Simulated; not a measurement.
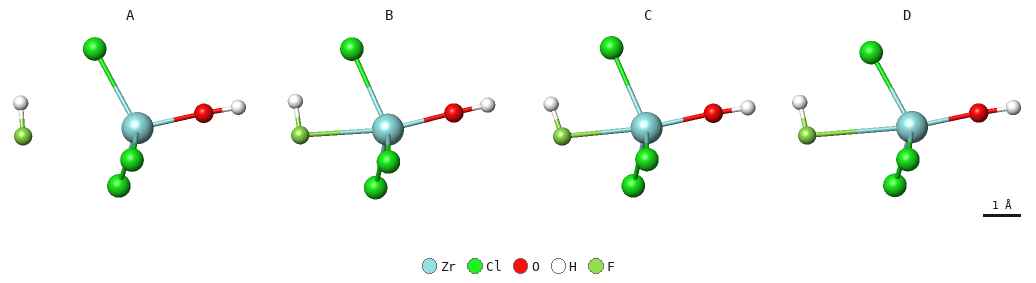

4 geometries from one relaxation of ZrH2OCl3F, in shuffled order. Style: ball-and-stick. Shown face on.

The run was meant to prepare an end point of a later path (reaction) calculation, from a guessed geometry; whether the relaxed structure still is that end point isn't judged here.

The calculation used an electronic-structure code, RKS B3LYP-D4/def2-SVP. Settings: no spin polarisation; force threshold 0.03 eV/Å; at most 50 steps.

> Order the frames from highest to lowest energy.

A, D, C, B. They are steps 0, 1, 3, 8, at +0.304 eV, +0.191 eV, +0.028 eV relative to the last. The atom that moves furthest after the best rigid fit is the F atom (0.50 Å). By element the largest moves are F 0.50 Å, H 0.44 Å, O 0.25 Å, Zr 0.25 Å, Cl 0.11 Å. Among the contacts that change: F–Zr 3.170 → 2.423 Å, H–Zr 3.286 → 2.658 Å, Cl–Zr 2.486 → 2.442 Å, F–H 0.928 → 0.952 Å. New bonds form, among them: F–Zr (3.17 → 2.42 Å). Among the angles between lasting bonds that change: Cl–Zr–O 104.7° → 98.7°, Zr–O–H 174.6° → 178.8°, Cl–Zr–Cl 113.7° → 117.5°. The energy falls by 0.304 eV in 7 accepted moves (8 points after the start). Largest force component: 1.2 eV/Å at the start, 0.026 eV/Å at the end. The line search rejected the trial step at point 7 of the run, counted from 0.

Limits of the set-up: the start holds two separate molecules, 2.6 Å apart at their closest, whose relative position is a soft coordinate.

The B3LYP-D4/def2-SVP relaxation behind this (8 atoms in its input) took 23 s of wall time on 4 threads of Arm Neoverse V2, with a peak memory of 0.34 GiB. The command was `dft run input.yaml --threads 4 --pin off --max-ram 5120MiB --backend cpu --events-out ev --progress --plain --runs-dir out`. The host was shared, so the time is rough. The program was a development build.
